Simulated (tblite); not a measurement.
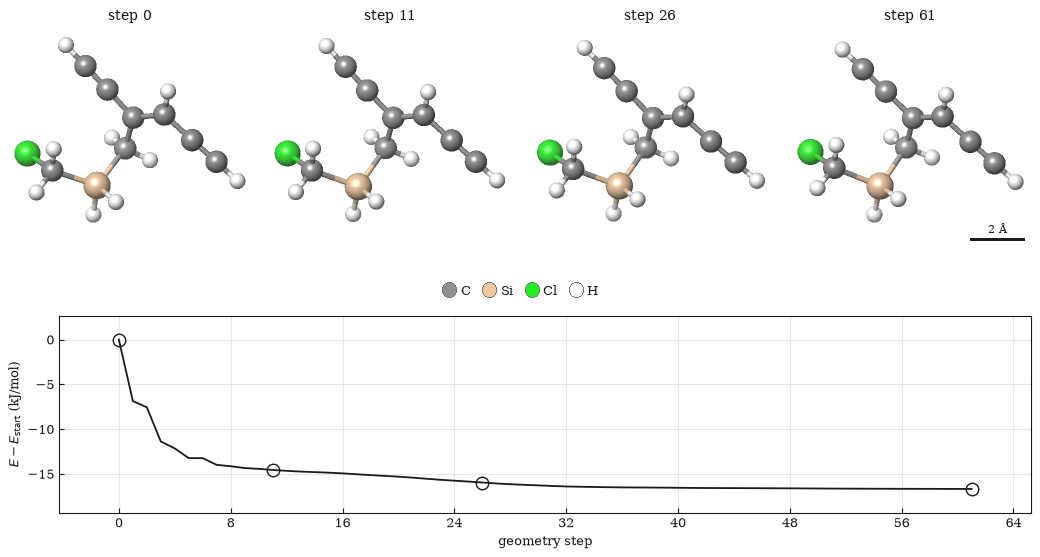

Frames of a relaxation of C8H9ClSi, marked on the history of the run. The picture is a ball-and-stick view, seen face on.

These are results of GFN2-xTB geometry optimisation, gas phase (tblite), not measurements. 

What happens along the run?

Answer. The energy falls by 16.7 kJ/mol in 61 geometry steps. An H atom moves most after the best rigid fit: 0.21 Å. Largest moves by element: H 0.21 Å, C 0.16 Å, Cl 0.13 Å, Si 0.12 Å. Some distances before and after: C–Si 1.838 → 1.914 Å, C–Si 1.876 → 1.911 Å, H–Si 1.490 → 1.463 Å, C–C 1.517 → 1.495 Å. Among the angles between lasting bonds that change: H–Si–H 105.3° → 112.2°, C–Si–C 113.5° → 108.0°, C–C–Si 115.2° → 111.0°. Cost: 0.53 s on 1 thread of Arm Neoverse V2, on a shared host. From step 0 to 11: Si and H atoms move most (0.07 Å), energy −14.6 kJ/mol. From step 11 to 26: an H atom moves most (0.14 Å), energy −1.40 kJ/mol. From step 26 to 61: an H atom moves most (0.11 Å), energy −0.72 kJ/mol.

| step | E − E(0), kJ/mol |
| --- | --- |
| 0 | 0.00 |
| 1 | -6.86 |
| 2 | -7.55 |
| 3 | -11.37 |
| 4 | -12.15 |
| 5 | -13.23 |
| 6 | -13.24 |
| 7 | -13.98 |
| 8 | -14.14 |
| 9 | -14.34 |
| 10 | -14.43 |
| 13 | -14.73 |
| 15 | -14.85 |
| 18 | -15.13 |
| 21 | -15.41 |
| 23 | -15.65 |
| 26 | -15.95 |
| 29 | -16.21 |
| 31 | -16.34 |
| 34 | -16.45 |
| 37 | -16.51 |
| 40 | -16.54 |
| 42 | -16.57 |
| 45 | -16.59 |
| 48 | -16.60 |
| 50 | -16.62 |
| 53 | -16.64 |
| 56 | -16.66 |
| 58 | -16.66 |
| 61 | -16.67 |
